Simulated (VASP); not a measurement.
# Driving VASP from ASE on SbPd, part 2 of 3

Do ASE scripts that read SbPd from different structure formats give one answer, and do several routes find one equilibrium volume? All runs use PBEsol. Left out of this account: 1 further run (self-consistent run: a reference on another mesh). The start is a cell from a database of measured crystal structures.

VASP 6.6.1; PBEsol; plane waves and PAW (Sb, Pd).

So far. Step 2 (Self-consistent run (PBEsol, through ASE)): The pressure is 0.03 GPa and the largest force 0.000 eV/Å. Step 3 (A single point (PBEsol, through ASE)): The energy lies +5.08 meV an atom from the first script, on another mesh.

### Step 4. Full relaxation (PBEsol, through ASE)

Properties are meant for the cell that this level of theory prefers, so cell and atoms are relaxed first (ISIF = 3) until forces and stress are small; EDIFFG sets the threshold.

Contents of run.py:

```python
import numpy as np
from ase.calculators.vasp import Vasp
from ase import Atoms

atoms = Atoms(['Sb', 'Sb', 'Pd', 'Pd'],
              cell=[[4.0753, 0.0, 0.0], [-2.03765, 3.52931333, 0.0], [0.0, 0.0, 5.591]],
              scaled_positions=[[0.33333333, 0.66666667, 0.25], [0.66666667, 0.33333333, 0.75], [0.0, 0.0, 0.0], [0.0, 0.0, 0.5]],
              pbc=True)

calc = Vasp(
    xc='pbesol',
    pp='PBE',
    prec='Accurate',
    encut=400,
    ediff=1e-06,
    nelm=100,
    ismear=-1,
    sigma=0.05,
    lreal=False,
    algo='Normal',
    nbands=21,
    lasph=True,
    lorbit=11,
    lwave=False,
    lcharg=False,
    kpar=4,
    ibrion=2,
    nsw=60,
    isif=3,
    ediffg=-0.01,
    pp_version='64',
    setups={'Sb': '', 'Pd': ''},
    kpts=(9, 9, 6),
    gamma=True,
    txt='vasp.out',
)
atoms.calc = calc

print("energy (eV):", round(atoms.get_potential_energy(), 6))
print("Fermi level (eV):", round(calc.get_fermi_level(), 4))
print("forces (eV/A):")
print(np.round(atoms.get_forces(), 4))
print("stress (GPa, Voigt, tension positive):", np.round(atoms.get_stress() * 160.21766, 3))
print("cell (A, degrees):", np.round(atoms.cell.cellpar(), 4))
print("volume (A^3):", round(atoms.get_volume(), 4))
print("positions:")
print(np.round(atoms.get_scaled_positions(), 5))
```

PAW data sets: Sb and Pd (PBE family, release 64).

Started as:

```
export ASE_VASP_COMMAND="mpirun -np 4 vasp_std"
python run.py
```

The program printed:

```text
energy (eV): -22.901918
Fermi level (eV): 9.4551
forces (eV/A):
[[ 0.  0.  0.]
 [-0. -0.  0.]
 [ 0.  0.  0.]
 [ 0.  0.  0.]]
stress (GPa, Voigt, tension positive): [ 0.005  0.005  0.    -0.    -0.     0.   ]
cell (A, degrees): [  4.0856   4.0856   5.5645  90.      90.     120.    ]
volume (A^3): 80.4372
positions:
[[0.33333 0.66667 0.25   ]
 [0.66667 0.33333 0.75   ]
 [0.      0.      0.     ]
 [0.      0.      0.5    ]]
```

It took 64 s on 4 MPI ranks of Intel Xeon Platinum 8488C (Sapphire Rapids), shared host; peak memory 0.81 GiB; 4.1 min of CPU time.

ASE turned this into the INCAR:

```
ENCUT = 400.000000
SIGMA = 0.050000
EDIFF = 1.00e-06
EDIFFG = -1.00e-02
ALGO = Normal
GGA = PS
PREC = Accurate
IBRION = 2
ISIF = 3
ISMEAR = -1
KPAR = 4
LORBIT = 11
NBANDS = 21
NELM = 100
NSW = 60
LASPH = .TRUE.
LCHARG = .FALSE.
LWAVE = .FALSE.
LREAL = .FALSE.
```

The KPOINTS that ASE wrote:

```
KPOINTS created by Atomic Simulation Environment
0
Gamma
9 9 6
0 0 0
```

VASP's own log, vasp.out:

```text
[... set-up lines as in an earlier step ...]
 entering main loop
       N       E                     dE             d eps       ncg     rms          rms(c)
DAV:   1     0.146410436151E+03    0.14641E+03   -0.10846E+04  2024   0.100E+03
DAV:   2    -0.172814939597E+02   -0.16369E+03   -0.15521E+03  2285   0.233E+02
DAV:   3    -0.233092986732E+02   -0.60278E+01   -0.58883E+01  2332   0.476E+01
DAV:   4    -0.233885147321E+02   -0.79216E-01   -0.79165E-01  2236   0.578E+00
DAV:   5    -0.233900341374E+02   -0.15194E-02   -0.15193E-02  2420   0.864E-01    0.104E+01
DAV:   6    -0.230469622439E+02    0.34307E+00   -0.17460E+00  2166   0.124E+01    0.496E+00
DAV:   7    -0.229444960023E+02    0.10247E+00   -0.34379E-01  2111   0.586E+00    0.321E+00
DAV:   8    -0.229104022825E+02    0.34094E-01   -0.10995E-01  2216   0.266E+00    0.280E-01
DAV:   9    -0.229096988057E+02    0.70348E-03   -0.27748E-03  2221   0.365E-01    0.212E-01
DAV:  10    -0.229094718380E+02    0.22697E-03   -0.10071E-03  2176   0.205E-01    0.287E-02
DAV:  11    -0.229094621171E+02    0.97209E-05   -0.76313E-05  2382   0.783E-02    0.178E-02
DAV:  12    -0.229094635210E+02   -0.14039E-05   -0.56505E-06  2171   0.176E-02    0.108E-02
DAV:  13    -0.229094626318E+02    0.88917E-06   -0.49996E-07  1313   0.491E-03
   1 F= -.22909463E+02 E0= -.22901329E+02  d E =-.229095E+02
 curvature:   0.00 expect dE= 0.000E+00 dE for cont linesearch  0.000E+00
 trial: gam= 0.00000 g(F)=  0.696E-44 g(S)=  0.884E-03 ort = 0.000E+00 (trialstep = 0.100E+01)
 search vector abs. value=  0.884E-03
 bond charge predicted
       N       E                     dE             d eps       ncg     rms          rms(c)
DAV:   1    -0.229117311940E+02   -0.22677E-02   -0.78453E-02  2166   0.192E+00    0.223E-01
DAV:   2    -0.229104803906E+02    0.12508E-02   -0.32580E-03  2224   0.544E-01    0.117E-01
DAV:   3    -0.229101839638E+02    0.29643E-03   -0.61861E-04  2201   0.238E-01    0.546E-02
DAV:   4    -0.229100841039E+02    0.99860E-04   -0.22873E-04  2259   0.106E-01    0.193E-02
DAV:   5    -0.229100849147E+02   -0.81075E-06   -0.13961E-05  2186   0.296E-02    0.108E-02
DAV:   6    -0.229100848946E+02    0.20143E-07   -0.73312E-07  1158   0.575E-03
   2 F= -.22910085E+02 E0= -.22901848E+02  d E =-.622263E-03
[...]
3 F= -.22910211E+02 E0= -.22901864E+02  d E =-.747894E-03
[...]
4 F= -.22910223E+02 E0= -.22901900E+02  d E =-.760623E-03
[...]
5 F= -.22910202E+02 E0= -.22901865E+02  d E =0.210667E-04
 trial-energy change:    0.000021  1 .order    0.000015   -0.000098    0.000127
 step:   0.4549(harm=  0.5018)  dis= 0.00000  next Energy=   -22.910242 (dE=-0.190E-04)
 bond charge predicted
       N       E                     dE             d eps       ncg     rms          rms(c)
DAV:   1    -0.229107196625E+02   -0.51838E-03   -0.75910E-03  2061   0.777E-01    0.151E-01
DAV:   2    -0.229103528430E+02    0.36682E-03   -0.27036E-03  2081   0.517E-01    0.666E-02
DAV:   3    -0.229102582492E+02    0.94594E-04   -0.26000E-04  2076   0.165E-01    0.232E-02
DAV:   4    -0.229102460909E+02    0.12158E-04   -0.45983E-05  2159   0.322E-02    0.594E-03
DAV:   5    -0.229102454224E+02    0.66850E-06   -0.27112E-06  1713   0.151E-02
   6 F= -.22910245E+02 E0= -.22901918E+02  d E =-.221677E-04
 curvature:  -0.28 expect dE=-0.471E-07 dE for cont linesearch -0.135E-07
 trial: gam=-0.03295 g(F)=  0.386E-44 g(S)=  0.170E-06 ort = 0.214E-05 (trialstep = 0.101E+01)
 search vector abs. value=  0.131E-06
 reached required accuracy - stopping structural energy minimisation
```

OUTCAR, selected parts (step 4):

```text
 Found     48 irreducible k-points:

   NELECT =      30.0000    total number of electrons

 E-fermi :   9.4551

 k-point     1 :       0.0000    0.0000    0.0000
  band No.  band energies     occupation
    ...
      9       6.0782      2.00000
     10       6.0782      2.00000
     11       7.1369      2.00000
     12       7.1369      2.00000
     13       9.4256      1.28736
     14      10.0308      0.00002
     15      10.0308      0.00002
     16      12.1656      0.00000
     17      12.5173      0.00000
     18      12.6367      0.00000
    ...

 k-point     2 :       0.1111   -0.0000    0.0000
  band No.  band energies     occupation
    ...
     10       6.1212      2.00000
     11       7.1171      2.00000
     12       7.1380      2.00000
     13       9.1420      1.99619
     14       9.3548      1.76281
     15       9.7010      0.01454
     16      11.5444      0.00000
     17      12.2309      0.00000
     18      12.6823      0.00000
     19      13.6844      0.00000
    ...

  Total       -0.0026547     -0.0026547     -0.0000673      0.0000000      0.0000000      0.0000000
  in kB       -0.0528766     -0.0528766     -0.0013411      0.0000000      0.0000000      0.0000000
  external PRESSURE =      -0.0356981 kB  Pullay stress =       0.0000000 kB

  energy-cutoff  :      400.00
  volume of cell :       80.44
      direct lattice vectors                 reciprocal lattice vectors
     4.085561373 -0.000000000  0.000000000     0.244764405  0.141314795 -0.000000000
    -2.042780687  3.538199940 -0.000000000     0.000000000  0.282629590 -0.000000000
     0.000000000  0.000000000  5.564457269    -0.000000000  0.000000000  0.179712046

 POSITION                                       TOTAL-FORCE (eV/Angst)
 -----------------------------------------------------------------------------------
     -0.00000      2.35880      1.39111         0.000000      0.000000      0.000000
      2.04278      1.17940      4.17334        -0.000000     -0.000000      0.000000
      0.00000     -0.00000      0.00000         0.000000      0.000000      0.000000
      0.00000     -0.00000      2.78223         0.000000      0.000000      0.000000
 -----------------------------------------------------------------------------------
    total drift:                               -0.000002      0.000001      0.000000

  FREE ENERGIE OF THE ION-ELECTRON SYSTEM (eV)
  ---------------------------------------------------
  free  energy   TOTEN  =       -22.9102454224 eV

  energy  without entropy=      -22.8935896713  energy(sigma->0) =      -22.90191755

 reached required accuracy - stopping structural energy minimisation

 total charge
# of ion       s       p       d       tot
------------------------------------------
    1        1.155   1.166   0.062   2.383
    2        1.155   1.166   0.062   2.383
    3        0.480   0.530   8.608   9.618
    4        0.480   0.530   8.608   9.618
--------------------------------------------------
tot          3.269   3.393  17.341  24.003

[... 6 parts as in an earlier step ...]

[... 7 further parts left out ...]
```

CONTCAR:

```
Sb Pd
   1.00000000000000
     4.0855613732632010   -0.0000000000000000    0.0000000000000000
    -2.0427806866316005    3.5381999399384236   -0.0000000000000000
     0.0000000000000000    0.0000000000000000    5.5644572685720082
  Sb              Pd
     2     2
Direct
     0.3333333300000021    0.6666666699999979    0.2500000000000000
     0.6666666699999979    0.3333333300000021    0.7500000000000000
     0.0000000000000000    0.0000000000000000    0.0000000000000000
     0.0000000000000000    0.0000000000000000    0.5000000000000000
```

The run keeps the 24 symmetry operations of its start, so it cannot find a distortion of lower symmetry.

Step by step:

```
step  energy less that of the first step (eV)  largest force (eV/Å)  pressure (GPa)  volume (Å³)
   1                                   0.0000                0.0000            0.03        80.42
   2                                  -0.0006                0.0000           -0.05        80.46
   3                                  -0.0007                0.0000           -0.11        80.51
   4                                  -0.0008                0.0000           -0.10        80.50
   5                                  -0.0007                0.0000            0.12        80.34
   6                                  -0.0008                0.0000            0.00        80.44
```

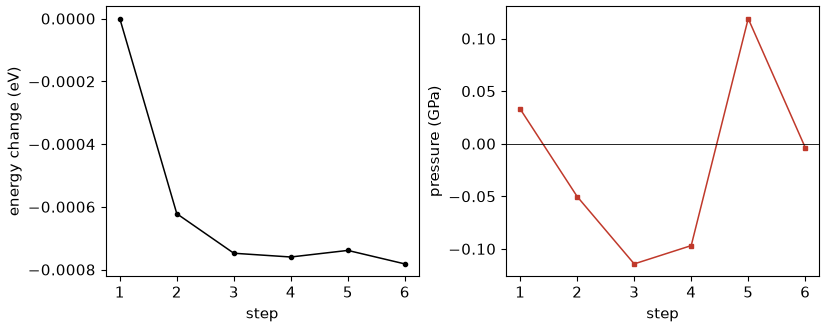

Energy and pressure along the relaxation.

```
conventional cell, symmetrised  before  after  change
                         a (Å)   4.075  4.086  +0.3 %
                         b (Å)   4.075  4.086  +0.3 %
                         c (Å)   5.591  5.564  -0.5 %
              volume (Å³/atom)   20.10  20.11  +0.0 %
```

Final coordinates:

```xyz
4
Lattice="4.0856 0.0000 0.0000 -2.0428 3.5382 0.0000 0.0000 0.0000 5.5645" Properties=species:S:1:pos:R:3 pbc="T T T"
Sb    0.0000    2.3588    1.3911
Sb    2.0428    1.1794    4.1733
Pd    0.0000    0.0000    0.0000
Pd    0.0000    0.0000    2.7822
```

This step gave:

- irreducible k points: 48
- free energy (TOTEN): -22.91 eV
- energy at zero smearing: -22.90 eV
- Fermi energy: 9.455 eV
- pressure: -0.003570 GPa
- SCF cycles over all ionic steps: 41

It ends with forces that vanish by symmetry and a pressure of 0.00 GPa.

### Step 5. Energy against volume, from ASE (PBEsol)

An ASE loop scales the volume and fits the energies, which gives the bulk modulus from energies alone.

Contents of run.py:

```python
import numpy as np
from ase.calculators.vasp import Vasp
from ase.io import read
from ase.eos import EquationOfState
from ase.units import GPa

atoms = read('SbPd.cif')

calc = Vasp(
    xc='pbesol',
    pp='PBE',
    prec='Accurate',
    encut=400,
    ediff=1e-06,
    nelm=100,
    ismear=-1,
    sigma=0.05,
    lreal=False,
    algo='Normal',
    nbands=21,
    lasph=True,
    lorbit=11,
    lwave=False,
    lcharg=False,
    kpar=4,
    isif=2,
    pp_version='64',
    setups={'Sb': '', 'Pd': ''},
    kpts=(9, 9, 6),
    gamma=True,
    txt='vasp.out',
)
atoms.calc = calc

cell, volumes, energies = atoms.get_cell(), [], []
for x in [0.94, 0.96, 0.98, 1.0, 1.02, 1.04, 1.06]:
    atoms.set_cell(cell * x ** (1 / 3), scale_atoms=True)
    volumes.append(atoms.get_volume())
    energies.append(atoms.get_potential_energy())
    print(f"{x:.2f}  V = {volumes[-1]:.4f} A^3  E = {energies[-1]:.6f} eV")
v0, e0, b0 = EquationOfState(volumes, energies, eos="birchmurnaghan").fit()
print(f"V0 = {v0:.4f} A^3  E0 = {e0:.6f} eV  B0 = {b0 / GPa:.2f} GPa")
```

Contents of SbPd.cif:

```cif
data_SbPd
_cell_length_a 4.07530000
_cell_length_b 4.07530000
_cell_length_c 5.59100000
_cell_angle_alpha 90.00000000
_cell_angle_beta 90.00000000
_cell_angle_gamma 120.00000000
_space_group_name_H-M_alt 'P1'
_space_group_name_Hall 'P 1'
_space_group_IT_number 1
loop_
_space_group_symop_operation_xyz
'x,y,z'
loop_
_atom_site_label
_atom_site_type_symbol
_atom_site_symmetry_multiplicity
_atom_site_Wyckoff_symbol
_atom_site_fract_x
_atom_site_fract_y
_atom_site_fract_z
_atom_site_occupancy
Sb1 Sb 1 a 0.3333333333 0.6666666667 0.2500000000 1
Sb2 Sb 1 a 0.6666666667 0.3333333333 0.7500000000 1
Pd1 Pd 1 a 0.0000000000 0.0000000000 0.0000000000 1
Pd2 Pd 1 a 0.0000000000 0.0000000000 0.5000000000 1
```

The program printed:

```text
0.94  V = 75.5905 A^3  E = -22.768797 eV
0.96  V = 77.1988 A^3  E = -22.843353 eV
0.98  V = 78.8071 A^3  E = -22.886408 eV
1.00  V = 80.4154 A^3  E = -22.901329 eV
1.02  V = 82.0237 A^3  E = -22.891443 eV
1.04  V = 83.6320 A^3  E = -22.859413 eV
1.06  V = 85.2403 A^3  E = -22.807760 eV
V0 = 80.5478 A^3  E0 = -22.901436 eV  B0 = 122.83 GPa
```

The job ended after 2.3 min (4 MPI ranks; peak memory 0.81 GiB; 8.6 min of CPU time).

The INCAR that ASE wrote:

```
ENCUT = 400.000000
SIGMA = 0.050000
EDIFF = 1.00e-06
ALGO = Normal
GGA = PS
PREC = Accurate
ISIF = 2
ISMEAR = -1
KPAR = 4
LORBIT = 11
NBANDS = 21
NELM = 100
LASPH = .TRUE.
LCHARG = .FALSE.
LWAVE = .FALSE.
LREAL = .FALSE.
```

ASE turned this into the KPOINTS:

```
KPOINTS created by Atomic Simulation Environment
0
Gamma
9 9 6
0 0 0
```

vasp.out (the last of its runs):

```text
[banner, memory and clock lines left out]
running    4 mpi-ranks, on    1 nodes
 distrk:  each k-point on    1 cores,    4 groups
 distr:  one band on    1 cores,    1 groups

 POSCAR found type information on POSCAR SbPd
 POSCAR found :  2 types and       4 ions
 [... a notice as in an earlier step ...]

 LDA part: xc-table for (Slater+PW92), standard interpolation
 POSCAR, INCAR and KPOINTS ok, starting setup
 FFT: planning ... GRIDC
 FFT: planning ... GRID_SOFT
 FFT: planning ... GRID
 WAVECAR not read
 WARNING: random wavefunctions but no delay for mixing, default for NELMDL
 entering main loop
       N       E                     dE             d eps       ncg     rms          rms(c)
DAV:   1     0.139463167008E+03    0.13946E+03   -0.10665E+04  2024   0.999E+02
DAV:   2    -0.175399432795E+02   -0.15700E+03   -0.14845E+03  2280   0.224E+02
DAV:   3    -0.231846022639E+02   -0.56447E+01   -0.55151E+01  2391   0.460E+01
DAV:   4    -0.232528999885E+02   -0.68298E-01   -0.68255E-01  2226   0.546E+00
DAV:   5    -0.232542965792E+02   -0.13966E-02   -0.13965E-02  2376   0.823E-01    0.894E+00
DAV:   6    -0.229481394570E+02    0.30616E+00   -0.16143E+00  2156   0.117E+01    0.424E+00
DAV:   7    -0.228490352793E+02    0.99104E-01   -0.32638E-01  2101   0.563E+00    0.285E+00
DAV:   8    -0.228172751322E+02    0.31760E-01   -0.11930E-01  2191   0.266E+00    0.318E-01
DAV:   9    -0.228165453074E+02    0.72982E-03   -0.25740E-03  2231   0.342E-01    0.251E-01
DAV:  10    -0.228162561629E+02    0.28914E-03   -0.11199E-03  2136   0.213E-01    0.306E-02
DAV:  11    -0.228162415517E+02    0.14611E-04   -0.10592E-04  2357   0.908E-02    0.184E-02
DAV:  12    -0.228162436194E+02   -0.20677E-05   -0.86600E-06  2211   0.227E-02    0.124E-02
DAV:  13    -0.228162428702E+02    0.74927E-06   -0.95275E-07  1358   0.858E-03
   1 F= -.22816243E+02 E0= -.22807760E+02  d E =-.169652E-01
```

Parts of OUTCAR (step 5):

```text
   ENCUT  =  400.0 eV  29.40 Ry    5.42 a.u.   6.78  6.78  9.30*2*pi/ulx,y,z

   NELECT =      30.0000    total number of electrons

 E-fermi :   8.5741

 k-point     1 :       0.0000    0.0000    0.0000
  band No.  band energies     occupation
    ...
      9       5.4686      2.00000
     10       5.4686      2.00000
     11       6.4208      2.00000
     12       6.4208      2.00000
     13       8.4917      1.67728
     14       9.1731      0.00001
     15       9.1731      0.00001
     16      11.1098      0.00000
     17      11.5881      0.00000
     18      11.5881      0.00000
    ...

  Total       -3.1745270     -3.1745270     -3.5298735     -0.0000000      0.0000000     -0.0000000
  in kB      -59.6684075    -59.6684075    -66.3475010     -0.0000000      0.0000000     -0.0000000
  external PRESSURE =     -61.8947720 kB  Pullay stress =       0.0000000 kB

 POSITION                                       TOTAL-FORCE (eV/Angst)
 -----------------------------------------------------------------------------------
     -0.00000      2.39902      1.42516        -0.000000      0.000000      0.000000
      2.07761      1.19951      4.27549         0.000000     -0.000000      0.000000
      0.00000      0.00000      0.00000        -0.000000      0.000000      0.000000
      0.00000      0.00000      2.85033         0.000000      0.000000      0.000000
 -----------------------------------------------------------------------------------
    total drift:                               -0.000000      0.000000     -0.000000

  FREE ENERGIE OF THE ION-ELECTRON SYSTEM (eV)
  ---------------------------------------------------
  free  energy   TOTEN  =       -22.8162428702 eV

  energy  without entropy=      -22.7992776847  energy(sigma->0) =      -22.80776028

[... 3 parts as in an earlier step ...]

[... 13 further parts left out ...]
```

This step gave:

| Item | Value |
| --- | --- |
| bulk modulus | 122.8 GPa |
| equilibrium volume of the fit | 20.14 Å³/atom |

The fitted volume lies +0.14 % from the relaxed one.

(Part 2 of 3 ends here.)

[Lines on the potential files, build, host, timing and source positions are cut from VASP's logs without a mark.]

[Logs are printed without paths, hosts, clocks, repeated set-up lines and the standing remarks that a program may print on its own settings, such as how far it seeks lower states.]

[Hosts, paths, dates, database ids (printed as entryN), source tags and the programs' standing remarks are cut or masked in the printed files.]

[A measured line is paired with the nearest computed mode of its activity, which favours agreement.]

[In band tables of VASP the shares of atoms and orbitals are scaled to a sum of 1 inside the atoms' spheres.]
